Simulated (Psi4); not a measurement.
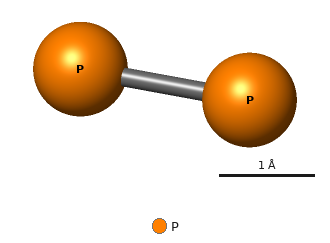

The input geometry (ball-and-stick view, seen at a tilt). Bond lengths as drawn: P–P 1.89 Å.

## P$_{2}$: excited-state calculation

The run: excited-state calculation of P$_{2}$ (diphosphorus), SMILES P#P. Method and program: TDDFT (CAM-B3LYP)/def2-TZVP, RKS (Psi4 1.11).

Log:
```
Psi4 1.11 release

   => Loading Basis Set <=

    Name: DEF2-TZVP
    Role: ORBITAL
    Keyword: BASIS

         ---------------------------------------------------------
                                   SCF
                              RKS Reference
                        1 Threads,   1525 MiB Core
         ---------------------------------------------------------

  ==> Geometry <==

    Molecular point group: c1
    Full point group: D_inf_h

    Geometry (in Angstrom), charge = 0, multiplicity = 1:

       Center              X                  Y                   Z               Mass
    ------------   -----------------  -----------------  -----------------  -----------------
         P            0.000000000000     0.000000000000    -0.946700000000    30.973761998420
         P            0.000000000000     0.000000000000     0.946700000000    30.973761998420

  Running in c1 symmetry.

  Rotational constants: A = ************  B =      0.30363  C =      0.30363 [cm^-1]
  Rotational constants: A = ************  B =   9102.66359  C =   9102.66359 [MHz]
  Nuclear repulsion =   62.884162036944126

  Charge       = 0
  Multiplicity = 1
  Electrons    = 30
  Nalpha       = 15
  Nbeta        = 15

  ==> Algorithm <==

  SCF Algorithm Type is PK.
  DIIS enabled.
  MOM disabled.
  Fractional occupation disabled.
  Guess Type is SAD.
  Energy threshold   = 1.00e-06
  Density threshold  = 1.00e-06
  Integral threshold = 1.00e-12

  ==> Primary Basis <==

  Basis Set: DEF2-TZVP
    Blend: DEF2-TZVP
    Number of shells: 26
    Number of basis functions: 74
    Number of Cartesian functions: 84
    Spherical Harmonics?: true
    Max angular momentum: 3

  ==> DFT Potential <==

   => LibXC <=

    Version 7.1.2

   => Composite Functional: CAM-B3LYP <=

    CAM-B3LYP Hyb-GGA Exchange-Correlation Functional

    Deriv               =              1
    GGA                 =           TRUE
    Meta                =          FALSE

    Exchange Hybrid     =           TRUE
    MP2 Hybrid          =          FALSE

   => Exchange Functionals <=

    0.3500         Becke 88 [omega = 0.3300]
    0.4600   Short-range recipe for B88 functional - erf [omega = 0.3300]

   => Exact (HF) Exchange <=

    0.4600            HF,LR [omega = 0.3300]
    0.1900               HF

   => Correlation Functionals <=

    0.1900   Vosko, Wilk & Nusair (VWN5)
    0.8100   Lee, Yang & Parr

   => LibXC Density Thresholds  <==

    XC_HYB_GGA_XC_CAM_B3LYP:  1.00E-14

   => Molecular Quadrature <=

    Radial Scheme          =       TREUTLER
    Pruning Scheme         =           NONE
    Nuclear Scheme         =       TREUTLER

    Blocking Scheme        =         OCTREE
    BS radius alpha        =              1
    Pruning alpha          =              1
    Radial Points          =             99
    Spherical Points       =            590
    Total Points           =         107780
    Total Blocks           =            892
    Max Points             =            256
    Max Functions          =             73
    Weights Tolerance      =       1.00E-15

  ==> Integral Setup <==

  Using in-core PK algorithm.
   Calculation information:
      Number of atoms:                   2
      Number of AO shells:              26
      Number of primitives:             54
      Number of atomic orbitals:        84
      Number of basis functions:        74

      Integral cutoff                 1.00e-12
      Number of threads:                 1

  Performing in-core PK
  Using 11555100 doubles for integral storage.
  We computed 58510 shell quartets total.
  Whereas there are 61776 unique shell quartets.

  Computing range-separated integrals for PK
  We computed 58510 wK shell quartets total.
  Whereas there are 61776 wK unique shell quartets.

  ==> DiskJK: Disk-Based J/K Matrices <==

    J tasked:                  Yes
    K tasked:                  Yes
    wK tasked:                 Yes
    Omega:               3.300E-01
    Memory [MiB]:              942
    Schwarz Cutoff:          1E-12

  Cached 100.0% of DFT collocation blocks in 0.197 [GiB].

  Minimum eigenvalue in the overlap matrix is 1.5969008412E-03.
  Reciprocal condition number of the overlap matrix is 3.9217803599E-04.
    Using symmetric orthogonalization.

  ==> Pre-Iterations <==

  SCF Guess: Superposition of Atomic Densities via on-the-fly atomic UHF (no occupation information).

   -------------------------
    Irrep   Nso     Nmo
   -------------------------
     A         74      74
   -------------------------
    Total      74      74
   -------------------------

  ==> Iterations <==

                        Total Energy        Delta E     RMS |[F,P]|

   @RKS iter SAD:  -682.22378716671585   -6.82224e+02   0.00000e+00
   @RKS iter   1:  -682.67450644834980   -4.50719e-01   5.99854e-03 ADIIS/DIIS
   @RKS iter   2:  -682.70285441949295   -2.83480e-02   3.21274e-03 ADIIS/DIIS
   @RKS iter   3:  -682.71754538027972   -1.46910e-02   2.16724e-04 ADIIS/DIIS
   @RKS iter   4:  -682.71768223219840   -1.36852e-04   2.27108e-05 DIIS
   @RKS iter   5:  -682.71768485862890   -2.62643e-06   3.39474e-06 DIIS
   @RKS iter   6:  -682.71768492488127   -6.62524e-08   4.74939e-07 DIIS
  Energy and wave function converged.

  ==> Post-Iterations <==

   Electrons on quadrature grid:
      Ntotal   =   30.0000001702 ; deviation = 1.702e-07

    Orbital Energies [Eh]
    ---------------------

    Doubly Occupied:

       1A    -77.152990     2A    -77.152953     3A     -6.640110
       4A     -6.639645     5A     -4.801693     6A     -4.801693
       7A     -4.801489     8A     -4.801489     9A     -4.798085
      10A     -4.795897    11A     -0.760287    12A     -0.530344
      13A     -0.352659    14A     -0.337881    15A     -0.337881

    Virtual:

      16A     -0.052836    17A     -0.052836    18A      0.092565
      19A      0.193794    20A      0.226469    21A      0.226469
      22A      0.268475    23A      0.272632    24A      0.272632
      25A      0.297217    26A      0.325400    27A      0.325400
      28A      0.328890    29A      0.328890    30A      0.424275
      31A      0.424275    32A      0.545615    33A      0.611240
      34A      0.639844    35A      0.639844    36A      0.867611
      37A      1.152641    38A      1.163670    39A      1.163670
      40A      1.246231    41A      1.246232    42A      1.261392
      43A      1.261392    44A      1.305777    45A      1.305778
      46A      1.342661    47A      1.342661    48A      1.398424
      49A      1.398424    50A      1.422286    51A      1.472506
      52A      1.472506    53A      1.491767    54A      1.506636
      55A      1.506636    56A      1.559652    57A      1.559652
      58A      1.611536    59A      1.611536    60A      1.744563
      61A      1.744563    62A      1.816612    63A      2.092763
      64A      2.231706    65A      2.231706    66A      2.433428
      67A      7.237082    68A      7.237082    69A      7.308902
      70A      7.308902    71A      7.396434    72A      7.683169
      73A     12.806767    74A     14.513763

    Final Occupation by Irrep:
              A
    DOCC [    15 ]
    NA   [    15 ]
    NB   [    15 ]

  @RKS Final Energy:  -682.71768492488127

   => Energetics <=

    Nuclear Repulsion Energy =             62.8841620369441259
    One-Electron Energy =               -1069.2360919183129226
    Two-Electron Energy =                 359.1024353016439363
    DFT Exchange-Correlation Energy =     -35.4681903451563301
    Empirical Dispersion Energy =           0.0000000000000000
    VV10 Nonlocal Energy =                  0.0000000000000000
    Total Energy =                       -682.7176849248812687

Computation Completed

Properties will be evaluated at   0.000000,   0.000000,   0.000000 [a0]

Properties computed using the SCF density matrix

 Multipole Moments:

 ------------------------------------------------------------------------------------
     Multipole            Electronic (a.u.)      Nuclear  (a.u.)        Total (a.u.)
 ------------------------------------------------------------------------------------

 L = 1.  Multiply by 2.5417464519 to convert [e a0] to [Debye]
 Dipole X            :          0.0000000            0.0000000            0.0000000
 Dipole Y            :         -0.0000000            0.0000000           -0.0000000
 Dipole Z            :         -0.0000000            0.0000000           -0.0000000
 Magnitude           :                                                    0.0000000

 ------------------------------------------------------------------------------------

	total time  =          3 seconds =       0.05 minutes

******************************************************************************************
**********                               WARNING                                **********
**********       The names of excited state variables changed between 1.5       **********
**********     and 1.6. For a quick solution, remove the symmetry specifier     **********
**********   from the variable name. For full details, see 'Notes on Psivars'   **********
**********                        in the documentation.                         **********
******************************************************************************************

         ---------------------------------------------------------
                         TDSCF excitation energies
         ---------------------------------------------------------

  ==> Options <==

     Residual threshold  : 1.0000e-04
     Initial guess       : denominators
     Reference           : RHF
     Solver type         : RPA (Hamiltonian)

  ==> Requested Excitations <==

      2 singlet states with A symmetry

  ==> Seeking the lowest 2 singlet states with A symmetry

                        Generalized Hamiltonian Solver

  ==> Options <==

    Max number of iterations        = 60
    Eigenvector tolerance           = 1.0000e-04
    Max number of expansion vectors = 400

  => Iterations <=
                              Max[D[value]]     Max[|R|]   # vectors
  HamiltonianSolver iter   1:   1.38787e-01  8.54796e-02      8
  HamiltonianSolver iter   2:   1.83298e-03  7.79585e-03     12
  HamiltonianSolver iter   3:   1.00584e-05  4.96810e-04     16
  HamiltonianSolver iter   4:   1.79876e-08  9.84561e-05     18      Converged

******************************************************************************************
**********                               WARNING                                **********
**********  Length-gauge rotatory strengths are **NOT** gauge-origin invariant  **********
******************************************************************************************

                                    Excitation Energy         Total Energy        Oscillator Strength             Rotatory Strength
     #   Sym: GS->ES (Trans)        au              eV              au          au (length)    au (velocity)    au (length)    au (velocity)
    ---- -------------------- --------------- --------------- --------------- --------------- --------------- --------------- ---------------
     1        A->A (1 A)       0.12243         3.33154        -682.59525       0.0000          0.0000         -0.0000         -0.0000
     2        A->A (1 A)       0.13694         3.72645        -682.58074       0.0000          0.0000          0.0000         -0.0000

Contributing excitations and de-excitations
Only contributions with abs(coeff) > 1.00e-01 will be printed:

Excited State    1 (1 A):   0.12243 au   372.15 nm f = 0.0000
  Sums of squares: Xssq =  1.009226e+00; Yssq =  9.226024e-03; Xssq - Yssq =  1.000000e+00
     14a  ->  16a     0.706561 (49.923%)
     15a  ->  17a     0.706561 (49.923%)

Excited State    2 (1 A):   0.13694 au   332.71 nm f = 0.0000
  Sums of squares: Xssq =  1.001277e+00; Yssq =  1.276957e-03; Xssq - Yssq =  1.000000e+00
     14a  ->  16a    -0.706542 (49.920%)
     15a  ->  17a     0.706542 (49.920%)

******************************************************************************************
**********                               WARNING                                **********
**********       The names of excited state variables changed between 1.5       **********
**********     and 1.6. For a quick solution, remove the symmetry specifier     **********
**********   from the variable name. For full details, see 'Notes on Psivars'   **********
**********                        in the documentation.                         **********
******************************************************************************************

  Variable Map:
  ----------------------------------------------------------------------------
  "CURRENT ENERGY"              =>    -682.717684924881
  "CURRENT REFERENCE ENERGY"    =>    -682.717684924881
  "DD SOLVATION ENERGY"         =>       0.000000000000
  "DFT FUNCTIONAL TOTAL ENERGY" =>    -682.717684924881
  "DFT TOTAL ENERGY"            =>    -682.717684924881
  "DFT VV10 ENERGY"             =>       0.000000000000
  "DFT XC ENERGY"               =>     -35.468190345156
  "GRID ELECTRONS ALPHA"        =>      15.000000085083
  "GRID ELECTRONS BETA"         =>      15.000000085083
  "GRID ELECTRONS TOTAL"        =>      30.000000170166
  "NUCLEAR REPULSION ENERGY"    =>      62.884162036944
  "ONE-ELECTRON ENERGY"         =>   -1069.236091918313
  "PCM POLARIZATION ENERGY"     =>       0.000000000000
  "PE ENERGY"                   =>       0.000000000000
  "SCF ITERATION ENERGY"        =>    -682.717684924881
  "SCF ITERATIONS"              =>       6.000000000000
  "SCF TOTAL ENERGY"            =>    -682.717684924881
  "TWO-ELECTRON ENERGY"         =>     359.102435301644
  "XC GRID RADIAL POINTS"       =>      99.000000000000
  "XC GRID SPHERICAL POINTS"    =>     590.000000000000
  "XC GRID TOTAL POINTS"        =>  107780.000000000000

  Array Variable Map:
  ----------------------------------------------------------------------------
  "CURRENT DIPOLE"              =>       0.000000000000 ... -0.000000000003 1 by 3
  "SCF DIPOLE"                  =>       0.000000000000 ... -0.000000000003 1 by 3
  "SCF TOTAL ENERGIES"          =>    -682.223787166716 ... -682.717684924881 1 by 7

    Psi4 run time: 0:00:07.70
```

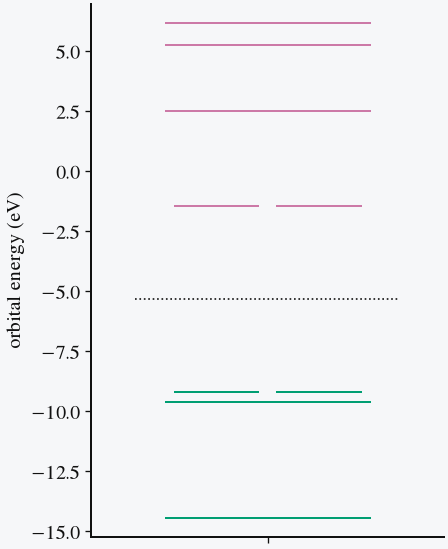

Orbital energies near the frontier; the dotted line parts filled from empty levels, and levels within 0.02 eV of each other stand side by side. Highest filled −9.19 eV, lowest empty −1.44 eV, 7.75 eV apart.

This output came from the following input.

The input (p2.in):
```python
memory 1600 MB

molecule {
  0 1
  P      0.000000     0.000000     0.000000
  P      0.000000     0.000000     1.893400
  symmetry c1
}

set {
  basis                def2-TZVP
  puream               true
  scf_type             pk
  dft_radial_points    99
  dft_spherical_points 590
  save_jk              true
}

from psi4.driver.procrouting.response.scf_response import tdscf_excitations
e_tot, wfn = energy("cam-b3lyp", return_wfn=True)
states = tdscf_excitations(wfn, states=2, tda=False)
print_variables()
```

Run as:
```bash
psi4 -n 1 p2.in p2.out
```

Key numbers:

```tsv
quantity	value
outcome	converged
total energy	−682.717685 hartree
basis functions	74
HOMO	−9.19 eV
LUMO	−1.44 eV
dipole moment	0.00 D
lowest excitation	3.33 eV
hardware	1 thread of Intel Xeon @ 2.90GHz (Ice Lake), 16 GiB of memory available, shared host
wall time	9 s
peak memory	0.52 GiB
```
